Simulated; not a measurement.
Molecular dynamics of GaNH₄ (part 1 of 4)

- system: GaNH₄
- method: RKS BHLYP-D4/def2-mTZVP

It belongs to a series of runs on one base structure; here: dynamics from the start. Figures and captions count atoms from 1; the log counts them from 0 in places.

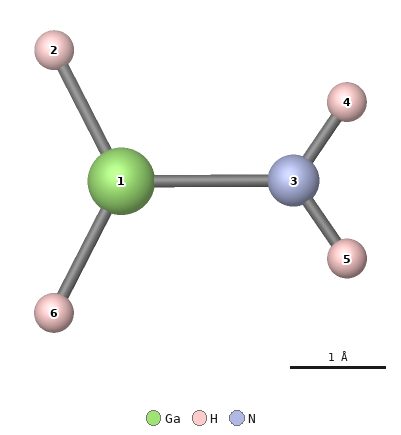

The input geometry (ball-and-stick view, seen on its broad side; atoms are numbered from 1 in the order of the input). Sticks mark near contacts.

### Input file
```yaml
crystal:
  periodic: [false, false, false]
  atoms:
    - { symbol: Ga, position_ang: [0.018011, -0.000158, -0.010981] }
    - { symbol: H, position_ang: [0.041403, -0.559153, 1.444574] }
    - { symbol: "N", position_ang: [1.589531, 0.000507, -0.917945] }
    - { symbol: H, position_ang: [2.456272, -0.329908, -0.54161] }
    - { symbol: H, position_ang: [1.699419, 0.331226, -1.856336] }
    - { symbol: H, position_ang: [-1.232138, 0.557486, -0.757703] }
basis:
  gaussian: { orbitals: def2-mTZVP }
hamiltonian:
  xc: { name: BHLYP }
  dispersion: d4
md:
  timestep: 1.0
  n_steps: 500
  ensemble: nvt_langevin
  temperature: 400.0
  initial_velocities: maxwell_boltzmann
  seed: 188122
  friction: 0.001
  masses: [{ species: H, mass: 3.016 }]
```

Run as:
```bash
dft run input.yaml --threads 1 --pin off --max-ram 2048MiB --backend cpu --events-out ev --progress --plain --runs-dir out
```

### What the program printed
```
Engine: dft, aarch64-unknown-linux-gnu
Functional definition: BHLYP
  parameter a = 0.5
  exchange = (1 - a)*b88_x + a*exact_x
  correlation = lyp_c
667 factors; integrals over basis functions are off by at most 5.1e-4 eV
mean field evaluation 1: about -53926.4546 eV, gradient 5.5e1 eV
mean field evaluation 2: about -53919.8422 eV, gradient 7.4e1 eV
mean field evaluation 4: about -53932.0228 eV, gradient 4.8e-1 eV
mean field evaluation 8: about -53932.0412 eV, gradient 7.1e-2 eV
mean field -53932.04123969 eV, -1981.9659591080 hartree, gradient 5.3e-5 eV, S^2 0.000000; 0 other end points of the search recorded, 0 dependent functions left out
the calculation of the forces begins
reference -53932.04139274 eV, -1981.9659647327 hartree; 21, 21 occupied and 46, 46 virtual orbitals, 667 factors
md step     0: t =     0.00 fs  T =   333.3 K  F+E_penalty+E_count = -53932.13673654 eV  E_kin = 0.258520 eV  (24 SCF iters)
these checks for a lower state are left out or cut short: starts, cluster_reference, orbital_swaps, neighbouring_geometries, increment
667 factors; integrals over basis functions are off by at most 5.1e-4 eV
mean field evaluation 16: about -53931.9912 eV, gradient 1.9e0 eV
mean field -53932.01694333 eV, -1981.9650662333 hartree, gradient 6.1e-6 eV, S^2 0.000000; 0 other end points of the search recorded, 0 dependent functions left out
the calculation of the forces begins
reference -53932.01709625 eV, -1981.9650718531 hartree; 21, 21 occupied and 46, 46 virtual orbitals, 667 factors
md step     1: t =     1.00 fs  T =   310.5 K  F+E_penalty+E_count = -53932.11220459 eV  E_kin = 0.240777 eV  (30 SCF iters, 3 dispersion substeps)
[... from here on the SCF iterations and repeated set-up lines of each step are left out, up to the last step ...]
md step     2: t =     2.00 fs  T =   240.1 K  F+E_penalty+E_count = -53932.05474571 eV  E_kin = 0.186215 eV  (30 SCF iters, 3 dispersion substeps)
md step     3: t =     3.00 fs  T =   168.7 K  F+E_penalty+E_count = -53931.99553412 eV  E_kin = 0.130809 eV  (31 SCF iters, 3 dispersion substeps)
md step     4: t =     4.00 fs  T =   128.4 K  F+E_penalty+E_count = -53931.96080945 eV  E_kin = 0.099576 eV  (24 SCF iters, 3 dispersion substeps)
md step     5: t =     5.00 fs  T =   119.8 K  F+E_penalty+E_count = -53931.96098968 eV  E_kin = 0.092938 eV  (24 SCF iters, 3 dispersion substeps)
md step     6: t =     6.00 fs  T =   159.4 K  F+E_penalty+E_count = -53931.99228286 eV  E_kin = 0.123598 eV  (31 SCF iters, 3 dispersion substeps)
md step     7: t =     7.00 fs  T =   204.7 K  F+E_penalty+E_count = -53932.03699328 eV  E_kin = 0.158758 eV  (31 SCF iters, 3 dispersion substeps)
md step     8: t =     8.00 fs  T =   229.5 K  F+E_penalty+E_count = -53932.06619431 eV  E_kin = 0.178008 eV  (30 SCF iters, 3 dispersion substeps)
md step     9: t =     9.00 fs  T =   227.0 K  F+E_penalty+E_count = -53932.05722426 eV  E_kin = 0.176074 eV  (30 SCF iters, 3 dispersion substeps)
md step    10: t =    10.00 fs  T =   170.6 K  F+E_penalty+E_count = -53932.00997623 eV  E_kin = 0.132309 eV  (29 SCF iters, 3 dispersion substeps)
md step    11: t =    11.00 fs  T =   113.1 K  F+E_penalty+E_count = -53931.96123310 eV  E_kin = 0.087746 eV  (29 SCF iters, 3 dispersion substeps)
md step    12: t =    12.00 fs  T =   109.0 K  F+E_penalty+E_count = -53931.95867699 eV  E_kin = 0.084560 eV  (23 SCF iters, 3 dispersion substeps)
md step    13: t =    13.00 fs  T =   162.9 K  F+E_penalty+E_count = -53932.00792666 eV  E_kin = 0.126348 eV  (30 SCF iters, 3 dispersion substeps)
md step    14: t =    14.00 fs  T =   233.2 K  F+E_penalty+E_count = -53932.06559947 eV  E_kin = 0.180841 eV  (30 SCF iters, 3 dispersion substeps)
md step    15: t =    15.00 fs  T =   265.8 K  F+E_penalty+E_count = -53932.08701975 eV  E_kin = 0.206168 eV  (30 SCF iters, 3 dispersion substeps)
md step    16: t =    16.00 fs  T =   234.9 K  F+E_penalty+E_count = -53932.06158346 eV  E_kin = 0.182174 eV  (25 SCF iters, 3 dispersion substeps)
md step    17: t =    17.00 fs  T =   165.7 K  F+E_penalty+E_count = -53932.00895812 eV  E_kin = 0.128532 eV  (31 SCF iters, 3 dispersion substeps)
md step    18: t =    18.00 fs  T =    97.8 K  F+E_penalty+E_count = -53931.95857553 eV  E_kin = 0.075861 eV  (31 SCF iters, 3 dispersion substeps)
md step    19: t =    19.00 fs  T =    71.5 K  F+E_penalty+E_count = -53931.93433342 eV  E_kin = 0.055463 eV  (23 SCF iters, 3 dispersion substeps)
md step    20: t =    20.00 fs  T =    85.0 K  F+E_penalty+E_count = -53931.94488849 eV  E_kin = 0.065953 eV  (22 SCF iters, 3 dispersion substeps)
md step    21: t =    21.00 fs  T =   133.5 K  F+E_penalty+E_count = -53931.98481937 eV  E_kin = 0.103508 eV  (31 SCF iters, 3 dispersion substeps)
md step    22: t =    22.00 fs  T =   199.4 K  F+E_penalty+E_count = -53932.03459763 eV  E_kin = 0.154625 eV  (30 SCF iters, 3 dispersion substeps)
md step    23: t =    23.00 fs  T =   242.2 K  F+E_penalty+E_count = -53932.06385760 eV  E_kin = 0.187824 eV  (30 SCF iters, 3 dispersion substeps)
md step    24: t =    24.00 fs  T =   228.0 K  F+E_penalty+E_count = -53932.04970581 eV  E_kin = 0.176853 eV  (29 SCF iters, 3 dispersion substeps)
md step    25: t =    25.00 fs  T =   168.7 K  F+E_penalty+E_count = -53932.00057558 eV  E_kin = 0.130861 eV  (29 SCF iters, 3 dispersion substeps)
md step    26: t =    26.00 fs  T =   131.1 K  F+E_penalty+E_count = -53931.96535439 eV  E_kin = 0.101690 eV  (29 SCF iters, 3 dispersion substeps)
md step    27: t =    27.00 fs  T =   150.7 K  F+E_penalty+E_count = -53931.98337072 eV  E_kin = 0.116853 eV  (24 SCF iters, 3 dispersion substeps)
md step    28: t =    28.00 fs  T =   216.1 K  F+E_penalty+E_count = -53932.04040475 eV  E_kin = 0.167618 eV  (30 SCF iters, 3 dispersion substeps)
md step    29: t =    29.00 fs  T =   275.4 K  F+E_penalty+E_count = -53932.08720332 eV  E_kin = 0.213615 eV  (29 SCF iters, 3 dispersion substeps)
md step    30: t =    30.00 fs  T =   276.6 K  F+E_penalty+E_count = -53932.08884572 eV  E_kin = 0.214556 eV  (29 SCF iters, 3 dispersion substeps)
md step    31: t =    31.00 fs  T =   220.7 K  F+E_penalty+E_count = -53932.05050695 eV  E_kin = 0.171162 eV  (29 SCF iters, 3 dispersion substeps)
md step    32: t =    32.00 fs  T =   155.2 K  F+E_penalty+E_count = -53931.99724377 eV  E_kin = 0.120403 eV  (30 SCF iters, 3 dispersion substeps)
md step    33: t =    33.00 fs  T =   105.7 K  F+E_penalty+E_count = -53931.95527106 eV  E_kin = 0.081989 eV  (31 SCF iters, 3 dispersion substeps)
md step    34: t =    34.00 fs  T =    92.0 K  F+E_penalty+E_count = -53931.94141055 eV  E_kin = 0.071390 eV  (25 SCF iters, 3 dispersion substeps)
md step    35: t =    35.00 fs  T =   111.3 K  F+E_penalty+E_count = -53931.95824944 eV  E_kin = 0.086297 eV  (23 SCF iters, 3 dispersion substeps)
md step    36: t =    36.00 fs  T =   170.4 K  F+E_penalty+E_count = -53931.99893537 eV  E_kin = 0.132178 eV  (30 SCF iters, 3 dispersion substeps)
md step    37: t =    37.00 fs  T =   224.3 K  F+E_penalty+E_count = -53932.04228087 eV  E_kin = 0.173975 eV  (30 SCF iters, 3 dispersion substeps)
md step    38: t =    38.00 fs  T =   259.6 K  F+E_penalty+E_count = -53932.05854850 eV  E_kin = 0.201363 eV  (29 SCF iters, 3 dispersion substeps)
md step    39: t =    39.00 fs  T =   222.7 K  F+E_penalty+E_count = -53932.03552924 eV  E_kin = 0.172687 eV  (29 SCF iters, 3 dispersion substeps)
md step    40: t =    40.00 fs  T =   169.2 K  F+E_penalty+E_count = -53931.99745472 eV  E_kin = 0.131203 eV  (29 SCF iters, 3 dispersion substeps)
md step    41: t =    41.00 fs  T =   161.9 K  F+E_penalty+E_count = -53931.98681186 eV  E_kin = 0.125543 eV  (29 SCF iters, 3 dispersion substeps)
md step    42: t =    42.00 fs  T =   201.1 K  F+E_penalty+E_count = -53932.01930428 eV  E_kin = 0.155940 eV  (29 SCF iters, 3 dispersion substeps)
md step    43: t =    43.00 fs  T =   254.0 K  F+E_penalty+E_count = -53932.06342325 eV  E_kin = 0.197019 eV  (28 SCF iters, 3 dispersion substeps)
md step    44: t =    44.00 fs  T =   281.1 K  F+E_penalty+E_count = -53932.08189295 eV  E_kin = 0.218004 eV  (29 SCF iters, 3 dispersion substeps)
md step    45: t =    45.00 fs  T =   275.0 K  F+E_penalty+E_count = -53932.06540813 eV  E_kin = 0.213279 eV  (29 SCF iters, 3 dispersion substeps)
md step    46: t =    46.00 fs  T =   232.8 K  F+E_penalty+E_count = -53932.02841961 eV  E_kin = 0.180529 eV  (30 SCF iters, 3 dispersion substeps)
md step    47: t =    47.00 fs  T =   190.1 K  F+E_penalty+E_count = -53931.98990528 eV  E_kin = 0.147402 eV  (31 SCF iters, 3 dispersion substeps)
md step    48: t =    48.00 fs  T =   159.2 K  F+E_penalty+E_count = -53931.96507328 eV  E_kin = 0.123443 eV  (31 SCF iters, 3 dispersion substeps)
md step    49: t =    49.00 fs  T =   156.2 K  F+E_penalty+E_count = -53931.96609881 eV  E_kin = 0.121164 eV  (31 SCF iters, 3 dispersion substeps)
md step    50: t =    50.00 fs  T =   198.3 K  F+E_penalty+E_count = -53931.99331235 eV  E_kin = 0.153800 eV  (31 SCF iters, 3 dispersion substeps)
md step    51: t =    51.00 fs  T =   253.2 K  F+E_penalty+E_count = -53932.03181195 eV  E_kin = 0.196358 eV  (30 SCF iters, 3 dispersion substeps)
md step    52: t =    52.00 fs  T =   292.2 K  F+E_penalty+E_count = -53932.06128694 eV  E_kin = 0.226607 eV  (25 SCF iters, 3 dispersion substeps)
md step    53: t =    53.00 fs  T =   308.3 K  F+E_penalty+E_count = -53932.06318224 eV  E_kin = 0.239085 eV  (29 SCF iters, 3 dispersion substeps)
md step    54: t =    54.00 fs  T =   282.3 K  F+E_penalty+E_count = -53932.03758889 eV  E_kin = 0.218905 eV  (29 SCF iters, 3 dispersion substeps)
md step    55: t =    55.00 fs  T =   245.0 K  F+E_penalty+E_count = -53932.01156013 eV  E_kin = 0.190008 eV  (29 SCF iters, 3 dispersion substeps)
md step    56: t =    56.00 fs  T =   253.4 K  F+E_penalty+E_count = -53932.01171208 eV  E_kin = 0.196494 eV  (28 SCF iters, 3 dispersion substeps)
md step    57: t =    57.00 fs  T =   275.1 K  F+E_penalty+E_count = -53932.02640108 eV  E_kin = 0.213372 eV  (29 SCF iters, 3 dispersion substeps)
md step    58: t =    58.00 fs  T =   273.5 K  F+E_penalty+E_count = -53932.03146217 eV  E_kin = 0.212115 eV  (29 SCF iters, 3 dispersion substeps)
md step    59: t =    59.00 fs  T =   263.9 K  F+E_penalty+E_count = -53932.02509933 eV  E_kin = 0.204705 eV  (29 SCF iters, 3 dispersion substeps)
md step    60: t =    60.00 fs  T =   242.4 K  F+E_penalty+E_count = -53932.01370323 eV  E_kin = 0.187993 eV  (29 SCF iters, 3 dispersion substeps)
md step    61: t =    61.00 fs  T =   217.5 K  F+E_penalty+E_count = -53931.99664260 eV  E_kin = 0.168707 eV  (30 SCF iters, 3 dispersion substeps)
md step    62: t =    62.00 fs  T =   177.9 K  F+E_penalty+E_count = -53931.97355977 eV  E_kin = 0.138005 eV  (30 SCF iters, 3 dispersion substeps)
md step    63: t =    63.00 fs  T =   151.1 K  F+E_penalty+E_count = -53931.95400262 eV  E_kin = 0.117215 eV  (30 SCF iters, 3 dispersion substeps)
md step    64: t =    64.00 fs  T =   154.0 K  F+E_penalty+E_count = -53931.94888988 eV  E_kin = 0.119425 eV  (31 SCF iters, 3 dispersion substeps)
md step    65: t =    65.00 fs  T =   166.5 K  F+E_penalty+E_count = -53931.96015512 eV  E_kin = 0.129158 eV  (30 SCF iters, 3 dispersion substeps)
md step    66: t =    66.00 fs  T =   205.2 K  F+E_penalty+E_count = -53931.98443379 eV  E_kin = 0.159168 eV  (31 SCF iters, 3 dispersion substeps)
md step    67: t =    67.00 fs  T =   240.7 K  F+E_penalty+E_count = -53932.01053312 eV  E_kin = 0.186662 eV  (30 SCF iters, 3 dispersion substeps)
md step    68: t =    68.00 fs  T =   267.4 K  F+E_penalty+E_count = -53932.02486139 eV  E_kin = 0.207411 eV  (30 SCF iters, 3 dispersion substeps)
md step    69: t =    69.00 fs  T =   262.1 K  F+E_penalty+E_count = -53932.02662750 eV  E_kin = 0.203243 eV  (25 SCF iters, 3 dispersion substeps)
md step    70: t =    70.00 fs  T =   251.4 K  F+E_penalty+E_count = -53932.02364593 eV  E_kin = 0.194943 eV  (29 SCF iters, 3 dispersion substeps)
md step    71: t =    71.00 fs  T =   250.5 K  F+E_penalty+E_count = -53932.02055267 eV  E_kin = 0.194272 eV  (29 SCF iters, 3 dispersion substeps)
md step    72: t =    72.00 fs  T =   254.0 K  F+E_penalty+E_count = -53932.01419755 eV  E_kin = 0.196988 eV  (29 SCF iters, 3 dispersion substeps)
md step    73: t =    73.00 fs  T =   246.6 K  F+E_penalty+E_count = -53932.00574923 eV  E_kin = 0.191268 eV  (29 SCF iters, 3 dispersion substeps)
md step    74: t =    74.00 fs  T =   246.1 K  F+E_penalty+E_count = -53932.00830962 eV  E_kin = 0.190865 eV  (30 SCF iters, 3 dispersion substeps)
md step    75: t =    75.00 fs  T =   264.6 K  F+E_penalty+E_count = -53932.01954074 eV  E_kin = 0.205207 eV  (31 SCF iters, 3 dispersion substeps)
md step    76: t =    76.00 fs  T =   255.8 K  F+E_penalty+E_count = -53932.02520069 eV  E_kin = 0.198350 eV  (31 SCF iters, 3 dispersion substeps)
md step    77: t =    77.00 fs  T =   241.2 K  F+E_penalty+E_count = -53932.01720746 eV  E_kin = 0.187077 eV  (30 SCF iters, 3 dispersion substeps)
md step    78: t =    78.00 fs  T =   221.5 K  F+E_penalty+E_count = -53932.00218089 eV  E_kin = 0.171775 eV  (31 SCF iters, 3 dispersion substeps)
md step    79: t =    79.00 fs  T =   209.5 K  F+E_penalty+E_count = -53931.99366596 eV  E_kin = 0.162501 eV  (31 SCF iters, 3 dispersion substeps)
md step    80: t =    80.00 fs  T =   221.9 K  F+E_penalty+E_count = -53931.99945761 eV  E_kin = 0.172078 eV  (31 SCF iters, 3 dispersion substeps)
md step    81: t =    81.00 fs  T =   255.0 K  F+E_penalty+E_count = -53932.01719197 eV  E_kin = 0.197782 eV  (29 SCF iters, 3 dispersion substeps)
md step    82: t =    82.00 fs  T =   270.7 K  F+E_penalty+E_count = -53932.03847138 eV  E_kin = 0.209925 eV  (30 SCF iters, 3 dispersion substeps)
md step    83: t =    83.00 fs  T =   289.0 K  F+E_penalty+E_count = -53932.05496515 eV  E_kin = 0.224170 eV  (29 SCF iters, 3 dispersion substeps)
md step    84: t =    84.00 fs  T =   298.4 K  F+E_penalty+E_count = -53932.06025993 eV  E_kin = 0.231394 eV  (29 SCF iters, 3 dispersion substeps)
md step    85: t =    85.00 fs  T =   278.1 K  F+E_penalty+E_count = -53932.05032282 eV  E_kin = 0.215696 eV  (29 SCF iters, 3 dispersion substeps)
md step    86: t =    86.00 fs  T =   243.0 K  F+E_penalty+E_count = -53932.01871646 eV  E_kin = 0.188477 eV  (25 SCF iters, 3 dispersion substeps)
md step    87: t =    87.00 fs  T =   189.9 K  F+E_penalty+E_count = -53931.97635684 eV  E_kin = 0.147247 eV  (28 SCF iters, 3 dispersion substeps)
md step    88: t =    88.00 fs  T =   164.1 K  F+E_penalty+E_count = -53931.95621459 eV  E_kin = 0.127276 eV  (30 SCF iters, 3 dispersion substeps)
md step    89: t =    89.00 fs  T =   194.0 K  F+E_penalty+E_count = -53931.97591855 eV  E_kin = 0.150449 eV  (30 SCF iters, 3 dispersion substeps)
md step    90: t =    90.00 fs  T =   238.5 K  F+E_penalty+E_count = -53932.01165315 eV  E_kin = 0.185003 eV  (28 SCF iters, 3 dispersion substeps)
md step    91: t =    91.00 fs  T =   246.8 K  F+E_penalty+E_count = -53932.02630236 eV  E_kin = 0.191425 eV  (29 SCF iters, 3 dispersion substeps)
md step    92: t =    92.00 fs  T =   234.3 K  F+E_penalty+E_count = -53932.01128051 eV  E_kin = 0.181686 eV  (30 SCF iters, 3 dispersion substeps)
md step    93: t =    93.00 fs  T =   197.0 K  F+E_penalty+E_count = -53931.98371707 eV  E_kin = 0.152758 eV  (29 SCF iters, 3 dispersion substeps)
md step    94: t =    94.00 fs  T =   183.9 K  F+E_penalty+E_count = -53931.96618854 eV  E_kin = 0.142612 eV  (31 SCF iters, 3 dispersion substeps)
md step    95: t =    95.00 fs  T =   189.8 K  F+E_penalty+E_count = -53931.97090130 eV  E_kin = 0.147230 eV  (23 SCF iters, 3 dispersion substeps)
md step    96: t =    96.00 fs  T =   227.2 K  F+E_penalty+E_count = -53931.99760067 eV  E_kin = 0.176191 eV  (31 SCF iters, 3 dispersion substeps)
md step    97: t =    97.00 fs  T =   281.5 K  F+E_penalty+E_count = -53932.03659381 eV  E_kin = 0.218296 eV  (31 SCF iters, 3 dispersion substeps)
md step    98: t =    98.00 fs  T =   354.3 K  F+E_penalty+E_count = -53932.07426712 eV  E_kin = 0.274800 eV  (29 SCF iters, 3 dispersion substeps)
md step    99: t =    99.00 fs  T =   388.1 K  F+E_penalty+E_count = -53932.09083409 eV  E_kin = 0.300963 eV  (29 SCF iters, 3 dispersion substeps)
md step   100: t =   100.00 fs  T =   358.4 K  F+E_penalty+E_count = -53932.06916565 eV  E_kin = 0.277982 eV  (29 SCF iters, 3 dispersion substeps)
md step   101: t =   101.00 fs  T =   302.4 K  F+E_penalty+E_count = -53932.01757992 eV  E_kin = 0.234533 eV  (29 SCF iters, 3 dispersion substeps)
```

Time and hardware: the BHLYP-D4/def2-mTZVP dynamics run behind this (6 atoms in its input) took 15 min on one thread of Arm Neoverse V2, with a peak memory of 0.11 GiB. The host was shared, so the time is rough. The program was a development build.
